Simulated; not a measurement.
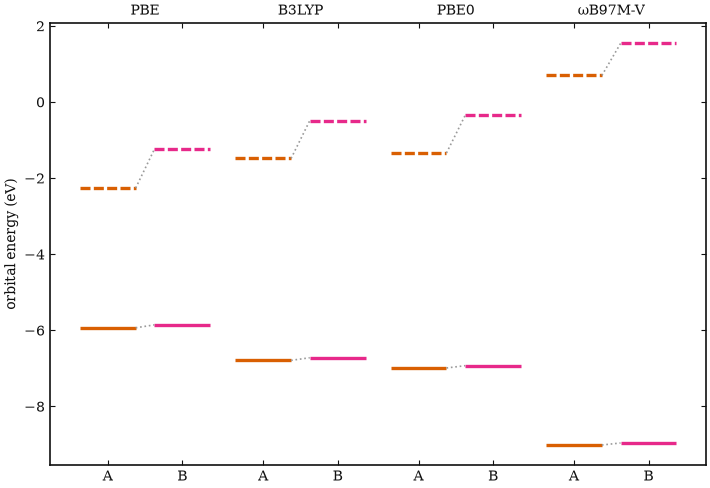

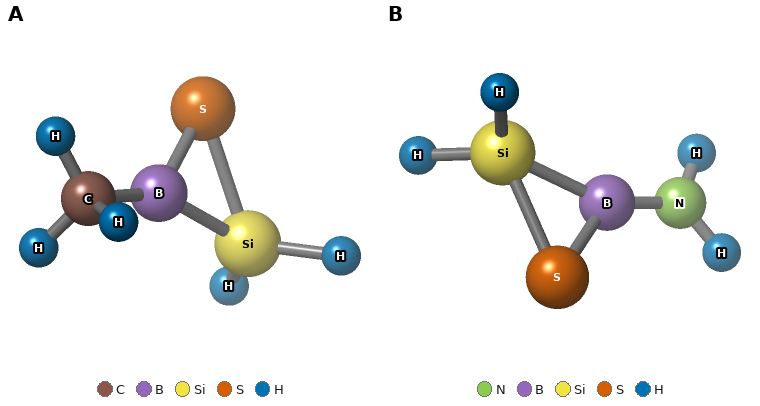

One change: A, CH₅BSSi (SMILES CB1[SiH2]S1), becomes B, BSiNH₄S (SMILES NB1[SiH2]S1). CH₃ on B is replaced by NH₂. HOMO (solid) and LUMO (dashed) computed in def2-TZVPP at PBE0-D4/def2-TZVP geometries, both minima by their frequencies, gas phase. Empty levels above zero depend strongly on the basis.

> What does the change do to HOMO and LUMO?

PBE: the HOMO rises by 0.08 eV, the LUMO rises by 1.02 eV, and the separation goes from 3.67 to 4.61 eV. B3LYP: the HOMO rises by 0.07 eV, the LUMO rises by 0.99 eV, and the separation goes from 5.31 to 6.23 eV. PBE0: the HOMO rises by 0.06 eV, the LUMO rises by 0.99 eV, and the separation goes from 5.65 to 6.58 eV. ωB97M-V: the HOMO rises by 0.05 eV, the LUMO rises by 0.84 eV, and the separation goes from 9.71 to 10.50 eV.

> Do the functionals agree on the effect?

They agree on the direction for both levels; the HOMO shift lies between 0.05 and 0.08 eV and the LUMO shift between 0.84 and 1.02 eV, while the separations themselves differ by up to 6.0 eV between functionals.
